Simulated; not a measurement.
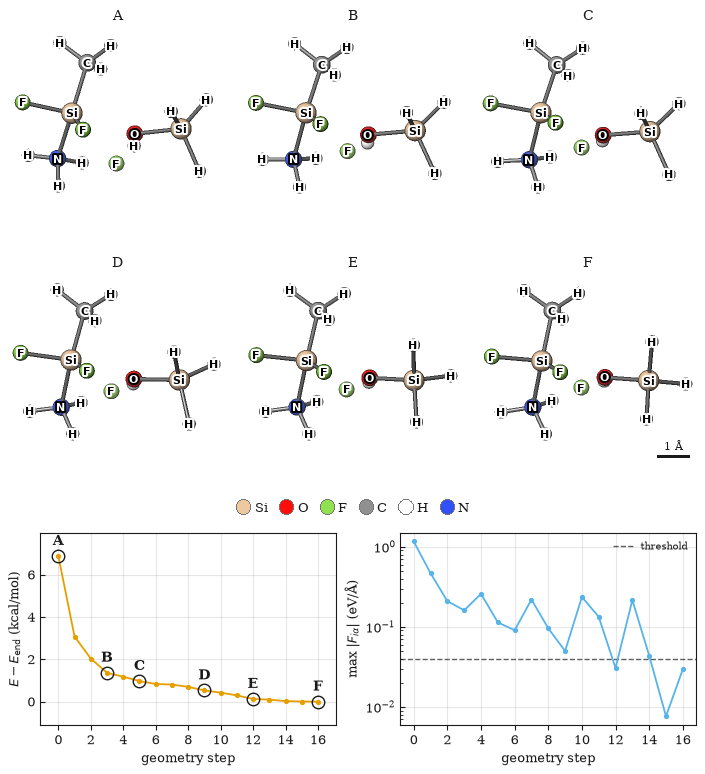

Frames of a constrained relaxation of CH$_{10}$F$_{3}$NOSi$_{2}$, marked on the history of the run. A ball-and-stick model, seen from a free direction.

The reaction that was planned forms Si1–N8, H7–F10, O2–H9 and breaks Si1–O2, H7–N8, H9–F10 (atoms numbered from 1 in input order).

Level of theory: RKS PBE0-D4/def2-SVP. (held fixed: the distance between atoms 1 (Si) and 8 (N), the distance between atoms 7 (H) and 10 (F), the distance between atoms 2 (O) and 9 (H), the distance between atoms 1 (Si) and 2 (O), the distance between atoms 7 (H) and 8 (N), the distance between atoms 9 (H) and 10 (F), counting from 1; force threshold 0.04 eV/Å; at most 150 steps)

Question: Describe the path.

Answer: The largest move after the best rigid fit is that of an H atom, 1.21 Å. Largest moves by element: H 1.21 Å, F 0.78 Å, Si 0.19 Å, N 0.17 Å, O 0.17 Å, C 0.16 Å. Among the contacts that change: C–Si 1.884 → 1.843 Å, O–Si 1.645 → 1.684 Å, H–Si 1.462 → 1.490 Å, F–Si 1.603 → 1.630 Å. Bond angles that change, for instance: Si–O–H 118.1° → 125.3°, F–Si–C 130.5° → 123.6°, F–Si–N 108.5° → 113.7°. Among other motions, groups turn about O–Si by about 55°. The energy falls by 6.88 kcal/mol in 16 geometry steps. The largest force component left free by the constraints goes from 1.2 to 0.029 eV/Å. The forces were under the threshold at step 12 (counted from 0), but the run went on from there. From step 0 to 3: an F atom moves most (0.43 Å), energy −5.51 kcal/mol. From step 3 to 5: an F atom moves most (0.12 Å), energy −0.39 kcal/mol. From step 5 to 9: H atoms move most (0.46 Å), energy −0.44 kcal/mol. From step 9 to 12: H atoms move most (0.37 Å), energy −0.41 kcal/mol. From step 12 to 16: H atoms move most (0.25 Å), energy −0.13 kcal/mol.

```json
{"step": "0", "E − E(0), kcal/mol": "0.00", "largest force component, eV/Å": "1.1648"}
{"step": "1", "E − E(0), kcal/mol": "-3.80", "largest force component, eV/Å": "0.4672"}
{"step": "2", "E − E(0), kcal/mol": "-4.84", "largest force component, eV/Å": "0.2092"}
{"step": "3", "E − E(0), kcal/mol": "-5.51", "largest force component, eV/Å": "0.1609"}
{"step": "4", "E − E(0), kcal/mol": "-5.70", "largest force component, eV/Å": "0.2583"}
{"step": "5", "E − E(0), kcal/mol": "-5.91", "largest force component, eV/Å": "0.1137"}
{"step": "6", "E − E(0), kcal/mol": "-6.04", "largest force component, eV/Å": "0.0905"}
{"step": "7", "E − E(0), kcal/mol": "-6.07", "largest force component, eV/Å": "0.2192"}
{"step": "8", "E − E(0), kcal/mol": "-6.18", "largest force component, eV/Å": "0.0959"}
{"step": "9", "E − E(0), kcal/mol": "-6.35", "largest force component, eV/Å": "0.0499"}
{"step": "10", "E − E(0), kcal/mol": "-6.45", "largest force component, eV/Å": "0.2361"}
{"step": "11", "E − E(0), kcal/mol": "-6.58", "largest force component, eV/Å": "0.1334"}
{"step": "12", "E − E(0), kcal/mol": "-6.75", "largest force component, eV/Å": "0.0306"}
{"step": "13", "E − E(0), kcal/mol": "-6.78", "largest force component, eV/Å": "0.2155"}
{"step": "14", "E − E(0), kcal/mol": "-6.85", "largest force component, eV/Å": "0.0437"}
{"step": "15", "E − E(0), kcal/mol": "-6.87", "largest force component, eV/Å": "0.0076"}
{"step": "16", "E − E(0), kcal/mol": "-6.88", "largest force component, eV/Å": "0.0294"}
```

Time and hardware: the PBE0-D4/def2-SVP run behind this (18 atoms in its input) needed 28 s of wall time on one NVIDIA H100 GPU, with 4 threads of AMD EPYC 7R13. The command was `dft run in.yaml --threads 4 --pin off --events-out ev --progress --plain --max-ram 46080MiB --backend cuda --devices 0, --max-vram 37GiB`. The host and GPU were shared, and the program was a development build.
